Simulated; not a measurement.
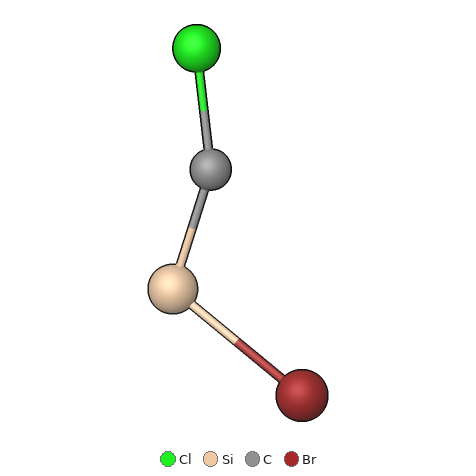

The computed structure is the end point of a PBE0-D4/def2-TZVP optimisation. No frequency run is at hand to confirm it as a minimum. Level of theory: RKS PBE0-D4/def2-TZVPP.

What is the LUMO energy (Kohn–Sham orbital)?

−3.84 eV.

What is the HOMO energy (Kohn–Sham orbital)?

−6.54 eV.

Cost: the PBE0-D4/def2-TZVPP run behind this (4 atoms in its input) took 3.9 s on 2 threads of Arm Neoverse V1. The host was shared with other jobs. The program was a development build.
